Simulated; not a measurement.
# InAs (wurtzite): the structure under pressure

The task, for InAs (wurtzite): follow the structure under pressure; the runs are relaxing cell and atoms and phonons.

Computed with an electronic-structure code (DFT PBE, scalar-relativistic, plane waves, PAW, unless a step's input says otherwise).

## (1) The system as given

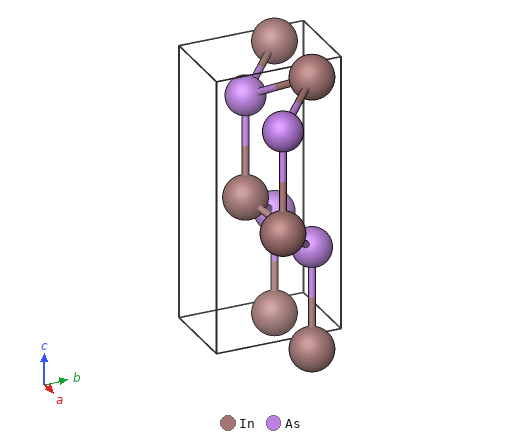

The starting structure, seen slightly off an axis (indium brown, arsenic purple). 2×1×1 cells are drawn. Atoms on the faces are drawn again on the opposite ones.

Structure file:

```
CELL_PARAMETERS angstrom
4.27400 0.00000 0.00000
-2.13700 3.70139 0.00000
0.00000 0.00000 7.02500
ATOMIC_POSITIONS crystal
In 0.33333 0.66667 0.00000
In 0.66667 0.33333 0.50000
As 0.33333 0.66667 0.37500
As 0.66667 0.33333 0.87500
```

## (2) Cell and atoms relaxed at 0 GPa

File input.yaml:

```yaml
crystal:
  lattice:
    - [4.274, 0.0, 0.0]
    - [-2.137, 3.7013925758, 0.0]
    - [0.0, 0.0, 7.025]
  atoms:
    - { symbol: In, position: [0.3333333333, 0.6666666667, 0.0] }
    - { symbol: In, position: [0.6666666667, 0.3333333333, 0.5] }
    - { symbol: As, position: [0.3333333333, 0.6666666667, 0.375] }
    - { symbol: As, position: [0.6666666667, 0.3333333333, 0.875] }
scf:
  occupations: { method: gaussian, width: 0.02 }
output:
  forces: true
  stress: true
  eigenvalues: true
  write_density: true
  write_potential: true
  elf: true
  volumetric_format: npy
hamiltonian:
  xc: pbe
basis:
  ecutwfc: 500
kpoints:
  mp_grid: { grid: [12, 12, 8] }
relax:
  f_tol: 0.001
  max_steps: 60
  cell: { stress_tol: 0.01, p_target: 0 }
```

The run is started by

```
$ dft run input.yaml --threads 2 --pin off --max-ram 6144MiB --backend cpu --events-out ev --progress --plain --runs-dir out
```

Standard output:

```text
Warning: RAYON_NUM_THREADS=2 ignored (pool sized by the plan → 2); use --threads N
Engine: dft, x86_64-unknown-linux-gnu
Pseudopotentials: kind: paw
Pseudopotential: In, paw, valence charge 13, recommended cutoff 420 eV (normal), In.paw
Pseudopotential: As, paw, valence charge 15, recommended cutoff 420 eV (normal), As.paw
Functional definition: PBE
  parameter kappa = 0.804
  parameter beta = 0.06672455060314922
  exchange = pbe_x(kappa = kappa, mu = beta*pi^2/3)
  correlation = pbe_c(beta = beta)
Crystal: 4 atoms, lattice volume = 111.134 Å³
Basis set: ecut = 500 eV, 2803 PW (Γ), exchange–correlation on 64×64×108 points (8 copies of the dense FFT grid, shifted against one another)
Bands: 34, of which v1, the nominal top of the filled ones, is band 28 counted from 1 (27 counted from 0)
Symmetry: 12 space group operations
Space group: P63mc (ITA 186), of the structure as read, at distance tolerance 4.8e-5 Å
k-points: 95 of 1152 (time reversal used)
Non-local potential: In, projectors of the file, l = 0: 2, l = 1: 2, l = 2: 2, l = 3: 2
Non-local potential: As, projectors of the file, l = 0: 2, l = 1: 2, l = 2: 3, l = 3: 1
PAW form: soft (Blöchl's): semilocal exchange-correlation on the pseudo side does not see the compensation charge
PAW one-centre angular grid: In, 590 points (default); XC on 64 Gauss nodes
PAW one-centre angular grid: As, 590 points (default); XC on 64 Gauss nodes
Initial density: superposition of atomic densities (neutral atoms: chi_scale 0, normalization atom), corrected by the library's trained network
Initial wavefunctions: pseudopotential atomic-orbital guess
Functional: x = pbe(κ = 0.804, μ = 0.2195149727645171), c = pbe(β = 0.06672455060314922)
SCF iter   1: F=—  HF=-20908.838206 eV  |F-HF|=—  |Δ(HF+E_count)|=         —  Δρ=2.14e-3  dr2=1.08e-2  ethr=1.77e-3  ⟨swp⟩=7.0  Hψ=13836  notcnv=0
preconditioner: auto → Resta (q_TF=auto, 2.434 Å⁻¹)  ε∞=3.3  [insulator: Δε(μ)=0.658 eV  Ē_g=13.990 eV  σ=0.020 eV  W_gap=0.50  n_scr=22 (ndim 8)  ℏωp=21.1 eV  f_vac=0.097  D(μ)=0.10/eV (n_scr^D=0)  ε∞_Penn≈3.3]
SCF iter   2: F=—  HF=-20908.833147 eV  |F-HF|=—  |Δ(HF+E_count)|=   5.06e-3  Δρ=9.89e-4  dr2=1.76e-3  ethr=1.93e-5  ⟨swp⟩=2.0  Hψ=6106  notcnv=0  defer=135
SCF iter   3: F=—  HF=-20908.832822 eV  |F-HF|=—  |Δ(HF+E_count)|=   3.25e-4  Δρ=3.06e-4  dr2=1.83e-4  ethr=3.14e-6  ⟨swp⟩=3.0  Hψ=5083  notcnv=0  defer=135
SCF iter   4: F=—  HF=-20908.832860 eV  |F-HF|=—  |Δ(HF+E_count)|=   3.84e-5  Δρ=1.41e-4  dr2=3.18e-5  ethr=3.26e-7  ⟨swp⟩=2.0  Hψ=3669  notcnv=0  defer=135
SCF iter   5: F=—  HF=-20908.832898 eV  |F-HF|=—  |Δ(HF+E_count)|=   3.78e-5  Δρ=3.27e-5  dr2=1.79e-6  ethr=5.67e-8  ⟨swp⟩=3.0  Hψ=5756  notcnv=0  defer=135
SCF iter   6: F=—  HF=-20908.832899 eV  |F-HF|=—  |Δ(HF+E_count)|=   1.40e-6  Δρ=1.96e-5  dr2=3.58e-7  ethr=3.20e-9  ⟨swp⟩=2.0  Hψ=5756  notcnv=0  defer=135
SCF iter   7: F=-20908.832900 eV  HF=-20908.832900 eV  |F-HF|=1.08e-8  |Δ(HF+E_count)|=   4.22e-7  Δρ=4.98e-6  dr2=2.51e-8  ethr=1.79e-10  ⟨swp⟩=13.1  Hψ=23311  notcnv=0
SCF 1 converged in 7 iterations: F = -20908.832900 eV  dr2 = 2.51e-8
relax step   1: F+E_penalty+E_count = -20908.83289992 eV  Δ(F+E_penalty+E_count) = +0.000e0 eV  max|allowed force component| = 4.213e-2 eV/Å  Δτ_max = 0.0000 Å  P = +3.540 GPa  Ω = 111.134 Å³  (7 SCF iters, dr2 threshold 1.00e-7 eV, accepted)
Crystal: 4 atoms, lattice volume = 121.289 Å³
Basis set: ecut = 500 eV, 3027 PW (Γ), exchange–correlation on 64×64×108 points (8 copies of the dense FFT grid, shifted against one another)
Initial density: handed on by an earlier stage of this run
Initial wavefunctions: those handed on with the density
iter 1 solved again at ethr=2.46e-5 eV; its pass at ethr=3.10e-3 eV (dr2=1.38e-2 eV) is discarded
SCF iter   1: F=—  HF=-20908.896952 eV  |F-HF|=—  |Δ(HF+E_count)|=         —  Δρ=2.71e-3  dr2=1.28e-2  ethr=2.46e-5  ⟨swp⟩=3.1  Hψ=18764  notcnv=0
preconditioner: auto → Resta (q_TF=auto, 2.399 Å⁻¹)  ε∞=3.2  [insulator: Δε(μ)=0.407 eV  Ē_g=13.639 eV  σ=0.020 eV  W_gap=0.50  n_scr=34 (ndim 8)  ℏωp=20.2 eV  f_vac=0.134  D(μ)=0.10/eV (n_scr^D=0)  ε∞_Penn≈3.2]
SCF iter   2: F=—  HF=-20908.895928 eV  |F-HF|=—  |Δ(HF+E_count)|=   1.02e-3  Δρ=1.54e-3  dr2=3.98e-3  ethr=2.29e-5  ⟨swp⟩=2.0  Hψ=3976  notcnv=0
SCF iter   3: F=—  HF=-20908.896710 eV  |F-HF|=—  |Δ(HF+E_count)|=   7.83e-4  Δρ=3.70e-4  dr2=3.51e-4  ethr=7.12e-6  ⟨swp⟩=2.0  Hψ=6460  notcnv=0
SCF iter   4: F=—  HF=-20908.896760 eV  |F-HF|=—  |Δ(HF+E_count)|=   5.04e-5  Δρ=1.83e-4  dr2=7.13e-5  ethr=6.28e-7  ⟨swp⟩=2.0  Hψ=5891  notcnv=0
SCF iter   5: F=—  HF=-20908.896880 eV  |F-HF|=—  |Δ(HF+E_count)|=   1.19e-4  Δρ=4.61e-5  dr2=3.41e-6  ethr=1.27e-7  ⟨swp⟩=2.0  Hψ=4008  notcnv=0
SCF iter   6: F=-20908.896891 eV  HF=-20908.896891 eV  |F-HF|=2.78e-7  |Δ(HF+E_count)|=   1.14e-5  Δρ=1.50e-5  dr2=2.59e-7  ethr=7.14e-10  ⟨swp⟩=8.3  Hψ=24629  notcnv=0
SCF 2 converged in 6 iterations: F = -20908.896891 eV  dr2 = 2.59e-7
relax step   2: F+E_penalty+E_count = -20908.89689122 eV  Δ(F+E_penalty+E_count) = -6.399e-2 eV  max|allowed force component| = 1.439e-2 eV/Å  Δτ_max = 0.0029 Å  P = -1.123 GPa  Ω = 121.289 Å³  energy of the carried Pulay correction = -5.458e-4 eV  (6 SCF iters, dr2 threshold 4.00e-7 eV, accepted)
Crystal: 4 atoms, lattice volume = 118.684 Å³
Basis set: ecut = 500 eV, 3009 PW (Γ), exchange–correlation on 64×64×108 points (8 copies of the dense FFT grid, shifted against one another)
iter 1 solved again at ethr=1.47e-6 eV; its pass at ethr=3.10e-3 eV (dr2=8.23e-4 eV) is discarded
SCF iter   1: F=—  HF=-20908.907551 eV  |F-HF|=—  |Δ(HF+E_count)|=         —  Δρ=6.82e-4  dr2=7.42e-4  ethr=1.47e-6  ⟨swp⟩=2.0  Hψ=18115  notcnv=0
preconditioner: auto → Resta (q_TF=auto, 2.407 Å⁻¹)  ε∞=3.2  [insulator: Δε(μ)=0.474 eV  Ē_g=13.719 eV  σ=0.020 eV  W_gap=0.50  n_scr=22 (ndim 8)  ℏωp=20.5 eV  f_vac=0.105  D(μ)=0.10/eV (n_scr^D=0)  ε∞_Penn≈3.2]
SCF iter   2: F=—  HF=-20908.907473 eV  |F-HF|=—  |Δ(HF+E_count)|=   7.83e-5  Δρ=3.84e-4  dr2=2.32e-4  ethr=1.32e-6  ⟨swp⟩=1.2  Hψ=3254  notcnv=0
SCF iter   3: F=—  HF=-20908.907492 eV  |F-HF|=—  |Δ(HF+E_count)|=   1.89e-5  Δρ=8.46e-5  dr2=1.59e-5  ethr=4.15e-7  ⟨swp⟩=2.0  Hψ=5885  notcnv=0
SCF iter   4: F=—  HF=-20908.907493 eV  |F-HF|=—  |Δ(HF+E_count)|=   1.16e-6  Δρ=4.41e-5  dr2=3.76e-6  ethr=2.84e-8  ⟨swp⟩=2.0  Hψ=5891  notcnv=0
SCF iter   5: F=-20908.907499 eV  HF=-20908.907498 eV  |F-HF|=4.64e-7  |Δ(HF+E_count)|=   5.37e-6  Δρ=1.05e-5  dr2=1.88e-7  ethr=7.14e-10  ⟨swp⟩=7.9  Hψ=22115  notcnv=0
SCF 3 converged in 5 iterations: F = -20908.907499 eV  dr2 = 1.88e-7
relax step   3: F+E_penalty+E_count = -20908.90749870 eV  Δ(F+E_penalty+E_count) = -1.061e-2 eV  max|allowed force component| = 3.754e-3 eV/Å  Δτ_max = 0.0021 Å  P = -0.136 GPa  Ω = 118.684 Å³  energy of the carried Pulay correction = -4.104e-4 eV  (5 SCF iters, dr2 threshold 4.00e-7 eV, accepted)
[... 10 lines left out ...]
relax step   4: F+E_penalty+E_count = -20908.90766330 eV  Δ(F+E_penalty+E_count) = -1.646e-4 eV  max|allowed force component| = 3.478e-3 eV/Å  Δτ_max = 0.0012 Å  P = +0.010 GPa  Ω = 118.322 Å³  energy of the carried Pulay correction = -3.913e-4 eV  (5 SCF iters, dr2 threshold 5.19e-8 eV, accepted)
[... 9 lines left out ...]
relax step   5: F+E_penalty+E_count = -20908.90766898 eV  Δ(F+E_penalty+E_count) = -5.675e-6 eV  max|allowed force component| = 8.167e-5 eV/Å  Δτ_max = 0.0005 Å  P = +0.000 GPa  Ω = 118.347 Å³  energy of the carried Pulay correction = -3.926e-4 eV  (5 SCF iters, dr2 threshold 7.56e-10 eV, accepted)
Initial wavefunctions: pseudopotential atomic-orbital guess (no wavefunctions were taken with the density)
iter 1 solved again at ethr=4.14e-7 eV; its pass at ethr=3.10e-3 eV (dr2=2.32e-4 eV) is discarded
SCF iter   1: F=—  HF=-20908.908112 eV  |F-HF|=—  |Δ(HF+E_count)|=         —  Δρ=4.85e-5  dr2=2.46e-7  ethr=4.14e-7  ⟨swp⟩=2.8  Hψ=20405  notcnv=0
eigensolver tolerance schedule: the retry pair's looser diagonalisation over-reported the residual by 942.46 of it (diagonalisation noise at 0.14 of the residual, at the tolerance the schedule requests for it); recorded, not acted on — ethr = c·dr2/N_el stays at c = 1.0e-1
preconditioner: auto → Resta (q_TF=auto, 2.408 Å⁻¹)  ε∞=3.2  [insulator: Δε(μ)=0.479 eV  Ē_g=13.730 eV  σ=0.020 eV  W_gap=0.50  n_scr=22 (ndim 8)  ℏωp=20.5 eV  f_vac=0.109  D(μ)=0.10/eV (n_scr^D=0)  ε∞_Penn≈3.2]
SCF iter   2: F=—  HF=-20908.908143 eV  |F-HF|=—  |Δ(HF+E_count)|=   3.11e-5  Δρ=2.44e-5  dr2=7.21e-8  ethr=4.38e-10  ⟨swp⟩=2.0  Hψ=5891  notcnv=0
SCF iter   3: F=—  HF=-20908.908153 eV  |F-HF|=—  |Δ(HF+E_count)|=   1.05e-5  Δρ=5.98e-6  dr2=4.74e-9  ethr=1.29e-10  ⟨swp⟩=2.0  Hψ=3991  notcnv=0
SCF iter   4: F=—  HF=-20908.908154 eV  |F-HF|=—  |Δ(HF+E_count)|=   5.29e-7  Δρ=4.62e-7  dr2=1.02e-10  ethr=8.46e-12  ⟨swp⟩=2.0  Hψ=5891  notcnv=0
SCF iter   5: F=—  HF=-20908.908154 eV  |F-HF|=—  |Δ(HF+E_count)|=   1.38e-9  Δρ=2.56e-7  dr2=1.31e-11  ethr=1.00e-12  ⟨swp⟩=2.0  Hψ=4180  notcnv=0
SCF iter   6: F=-20908.908154 eV  HF=-20908.908154 eV  |F-HF|=7.28e-12  |Δ(HF+E_count)|=   1.75e-9  Δρ=1.97e-8  dr2=3.94e-13  ethr=1.00e-12  ⟨swp⟩=4.8  Hψ=13048  notcnv=0
SCF 6 converged in 6 iterations: F = -20908.908154 eV  dr2 = 3.94e-13
relax step   6: F+E_penalty+E_count = -20908.90815393 eV  Δ(F+E_penalty+E_count) = -4.850e-4 eV  max|allowed force component| = 7.967e-5 eV/Å  Δτ_max = 0.0000 Å  P = +0.004 GPa  Ω = 118.347 Å³  stress off target by 4.33e-3 GPa  SCF on the basis re-selected at this cell (its energy is not comparable with the rows above)  (6 SCF iters)
basis re-selected at this cell: Δ(F+E_penalty+E_count) = -4.850e-4 eV, ΔP = +0.004 GPa vs the last step (what re-selecting the basis moved, of the pressure what is left beyond the Pulay correction that the steps carried, after the strain that the cell walked since its last selection, with what the two solves' SCF thresholds leave and, on support functions, any second-order correction that the steps lacked; it is no measure of the basis error at this ecutwfc). This SCF's stress stands 4.33e-3 GPa from its target on what of the cell is left free (relax.cell.stress_tol is 1.00e-2 GPa) and its largest allowed force component is 7.97e-5 eV/Å (relax.f_tol is 1.00e-3 eV/Å): within both
SCF converged after 6 iterations
Free energy (F): -20908.908154 eV
Harris-Foulkes:  -20908.908154 eV  (|F-HF|=7.28e-12)
Internal energy: -20908.908134 eV  (E = F + TS)
E sigma→0 (E₀):  -20908.908144 eV
Entropy (-TS):   -0.000020 eV (-0.005 meV/atom)
Fermi energy:    7.016602 eV
--- Per-component energies (eV) ---
  E_band       = -665.678068
  E_kinetic    = 690.930051
  E_local      = -6745.441968  (includes V_loc(G=0)·N_el)
  E_nonlocal   = -606.799101
  E_hartree    = 3247.919461
  E_xc         = -587.754452
  E_vxc        = -355.425856  (∫ρ·V_xc dr)
  E_paw        = -11981.443037  (= ΣΔE_a)
  E_vpaw       = -144.780124  (= ΣTr[D̂ρ^β])
  E_aug_tail   = 0.000002  (compensation charges beyond the density's cutoff)
  E_ewald      = -4926.319090
  E_smearing   = -0.000020  (= −TS)
  E_closure    = 0.000000  (closes the sum)
  Σ components = -20908.908154   (vs F -20908.908154, Δ=0.00e0)
--- Forces (eV/Å), atoms counted from 1 ---
  atom   1  In     0.00000000     0.00000000    -0.00007967
  atom   2  In    -0.00000000    -0.00000000    -0.00007967
  atom   3  As     0.00000000     0.00000000     0.00007967
  atom   4  As    -0.00000000    -0.00000000     0.00007967
  max |Σ_I F_I| component: 1.49e-8 eV/Å
--- Stress (GPa, compression-positive) ---
        0.004334       0.000000      -0.000000
       -0.000000       0.004334       0.000000
       -0.000000       0.000000       0.004182
  P = ⅓ Tr σ = 0.0043 GPa (0.043 kbar)
--- Band table (eV; the first three rows and the last of 95) ---
  k-point 0: bands = ["-27.9271", "-27.9271", "-27.9255", "-27.9255", "-27.9255", "-27.9255", "-27.9198", "-27.9198", "-27.9195", "-27.9195", "-7.3914", "-7.2976", "-7.2945", "-7.2945", "-7.2788", "-7.2788", "-7.2076", "-7.2076", "-7.1897", "-7.1897", "-4.4805", "-3.2129", "1.5394", "6.0640", "6.0640", "6.4891", "6.9279", "7.0166", "7.0166", "7.6210", "10.7507", "10.7507", "11.0342", "12.2307"]
  k-point 1: bands = ["-27.9271", "-27.9271", "-27.9255", "-27.9255", "-27.9255", "-27.9255", "-27.9198", "-27.9198", "-27.9196", "-27.9196", "-7.3879", "-7.3013", "-7.2941", "-7.2941", "-7.2795", "-7.2795", "-7.2068", "-7.2068", "-7.1903", "-7.1903", "-4.4448", "-3.2827", "1.6796", "5.8425", "6.0939", "6.0939", "6.9712", "6.9712", "7.4952", "7.6599", "10.7949", "10.7949", "10.9520", "12.1463"]
  k-point 2: bands = ["-27.9271", "-27.9271", "-27.9255", "-27.9255", "-27.9255", "-27.9255", "-27.9197", "-27.9197", "-27.9196", "-27.9196", "-7.3781", "-7.3118", "-7.2927", "-7.2927", "-7.2815", "-7.2815", "-7.2046", "-7.2046", "-7.1919", "-7.1919", "-4.3395", "-3.4658", "2.0717", "4.9996", "6.1810", "6.1810", "6.8476", "6.8476", "7.7729", "8.0345", "10.9018", "10.9221", "10.9221", "11.9297"]
  k-point 94: bands = ["-27.9269", "-27.9269", "-27.9255", "-27.9255", "-27.9255", "-27.9255", "-27.9196", "-27.9196", "-27.9195", "-27.9195", "-7.4139", "-7.4139", "-7.2588", "-7.2588", "-7.2553", "-7.2553", "-7.2018", "-7.2018", "-7.2002", "-7.2002", "-2.8343", "-2.8343", "1.5145", "1.5145", "4.0856", "4.0856", "5.6666", "5.6666", "9.0643", "9.0643", "11.6000", "11.6000", "12.3500", "12.3500"]
--- Relaxed structure (5 steps of the walk, 5 accepted, 1 SCFs on fresh bases) ---
  F+E_penalty+E_count = -20908.90815393 eV   max|allowed force component| = 7.967e-5 eV/Å   (the final SCF, on the basis selected at the relaxed cell)
  cell:  # Å, volume = 118.3465 Å³
    - [4.365185415659444, -1.6872691326484463e-18, -3.338287418313188e-18]
    - [-2.182592707829722, 3.7803614621904127, 1.6691437091565923e-18]
    - [-5.487007279730923e-18, -2.271792274639585e-35, 7.171657647597386]
  atoms:
    - { symbol: In, position: [0.3333333333333333, 0.6666666666666666, 0.0002076843688918233] }
    - { symbol: In, position: [0.6666666666666665, 0.3333333333333333, 0.5002076843688918] }
    - { symbol: As, position: [0.3333333333333333, 0.6666666666666666, 0.37479231563110815] }
    - { symbol: As, position: [0.6666666666666665, 0.3333333333333333, 0.8747923156311082] }
```

It took 2.2 min on 2 threads of Intel Xeon Platinum 8259CL at 2.50GHz (Skylake/Cascade Lake), shared host; peak memory 0.72 GiB.

Step by step:

```csv
step,energy from step 1 (eV/cell),largest force component (eV/Å),pressure (GPa),volume (Å³)
1,0.0000,0.0421,3.54,111.13
2,-0.0640,0.0144,-1.12,121.29
3,-0.0746,0.0038,-0.14,118.68
4,-0.0748,0.0035,0.01,118.32
5,-0.0748,0.0001,0.00,118.35
6,-0.0753,0.0001,0.00,118.35
```

Step 1 is the start. Step 6 repeats the geometry before it on a plane-wave basis chosen anew for that cell, so its energy need not be comparable with the rows above.

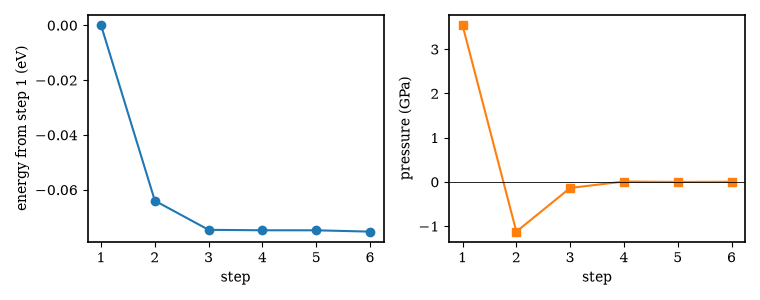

Energy and pressure along the relaxation.

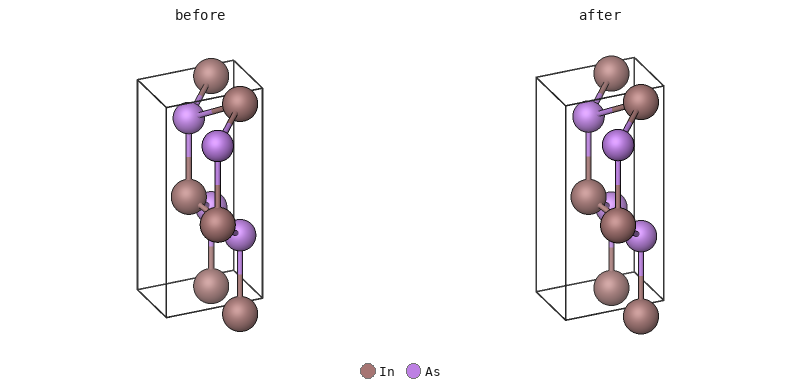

The structure before (left) and after (right) the relaxation, drawn at the same scale.

«Before» is this run's own start.

|  | before | after | change |
| --- | --- | --- | --- |
| a (Å) | 4.274 | 4.365 | +2.1 % |
| b (Å) | 4.274 | 4.365 | +2.1 % |
| c (Å) | 7.025 | 7.172 | +2.1 % |
| volume (Å³/atom) | 27.78 | 29.59 | +6.5 % |
| shortest distance (Å) | 2.619 | 2.676 | +2.2 % |
| space group (0.01 Å) | P6_3mc | P6_3mc | same |

Forces and stress were held to the start's 12 operations: a distortion of lower symmetry was not tested.

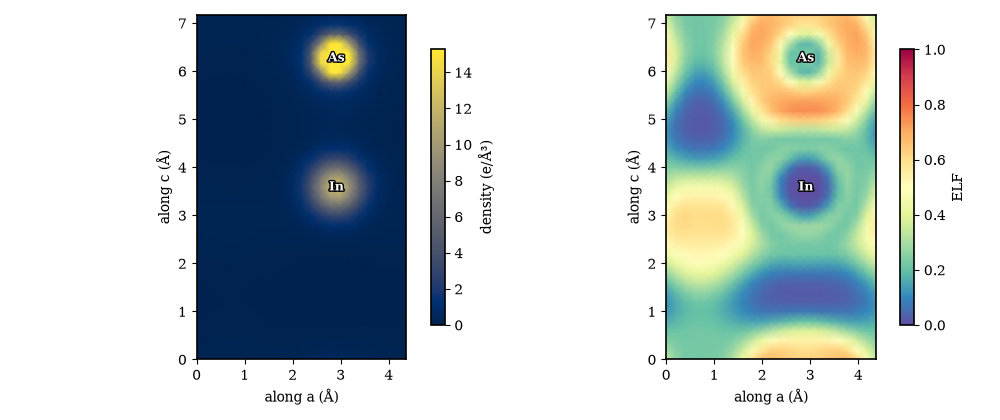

Density (left) and ELF (right) in a lattice plane of the grid's cell (edges 4.37 and 7.17 Å, at 0.333 of the third edge), which holds In and As. Only atoms in the plane are labelled; the density scale stops at 15.27 e/Å³. Both are smooth fields of the valence electrons: close to the nuclei they are not physical.

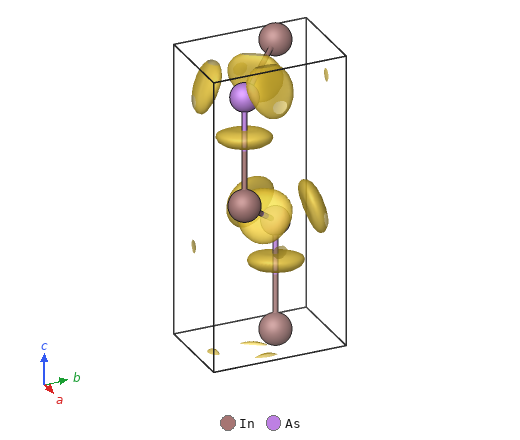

Surface of ELF = 0.69, drawn in one cell.

The highest ELF values outside the cores: 0.75 on the As–In line, 1.1 Å from As.

(Part 1 of 4 ends here.)
